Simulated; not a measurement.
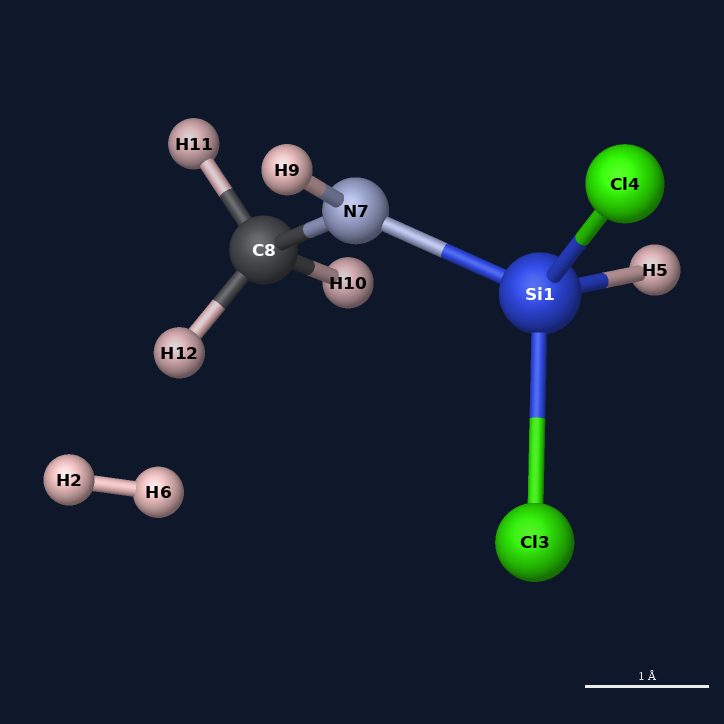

The atoms are numbered. The geometry was computed by an optimisation with PBE0-D4/def2-TZVP. No frequency run is at hand to confirm it as a minimum.

Question: Describe the coordination of atom 8.

Answer: C8 has 4 neighbours (N7 at 1.45, H10 at 1.09, H11 at 1.09, H12 at 1.10 Å); the arrangement is tetrahedral.

Question: What is the geometry at Si1?

Answer: Si1 has 4 neighbours (Cl3 at 2.06, Cl4 at 2.04, H5 at 1.47, N7 at 1.69 Å); the arrangement is tetrahedral.

Question: What is the dihedral angle Cl3–Si1–N7–C8?

Answer: 65° in size, that is gauche.

Time and hardware: a run of the PBE0-D4/def2-TZVP calculation behind this needed 96 s (wall time) on 8 threads of Arm Neoverse V2. Shared host; development build.
